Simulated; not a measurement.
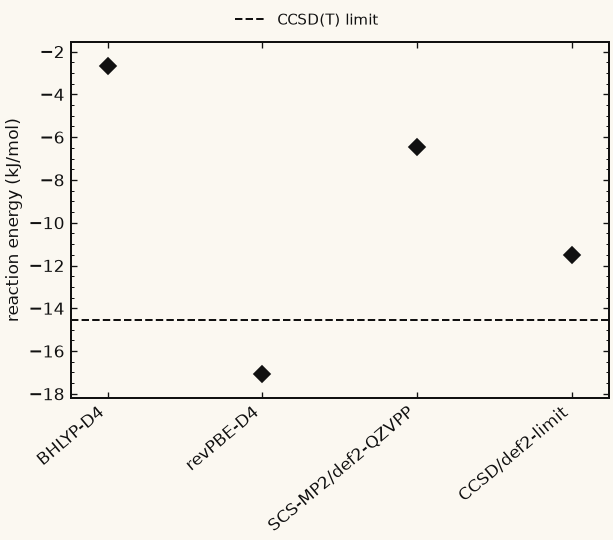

Electronic reaction energy of CH₆OSi₂ (C1O[SiH2][SiH2]1) → CH₆OSi₂ (O[SiH]1C[SiH2]1) (SMILES in brackets) at several levels (functionals in def2-TZVPP unless a basis is named), isolated molecules at PBE0-D4 triple-zeta geometries, minima by their frequencies, no zero-point or thermal terms. The line is frozen-core CCSD(T) at the basis limit (MP2 extrapolated from triple and quadruple zeta, plus CCSD(T) less MP2 in a smaller set). The distance of SCS-MP2/def2-QZVPP to the limit includes basis error.

Q: What do zero-point energy and temperature add?

A: Zero-point change 1.5 kJ/mol; at 298.15 K and 1 bar the CCSD(T) limit plus thermal terms gives an enthalpy of reaction of −12.0 and a free energy of −13.4 kJ/mol (harmonic PBE0-D4 modes, ideal gas).

Q: What range do the values span, the line included?

A: From −17.0 kJ/mol (revPBE-D4) to −2.7 kJ/mol (BHLYP-D4).
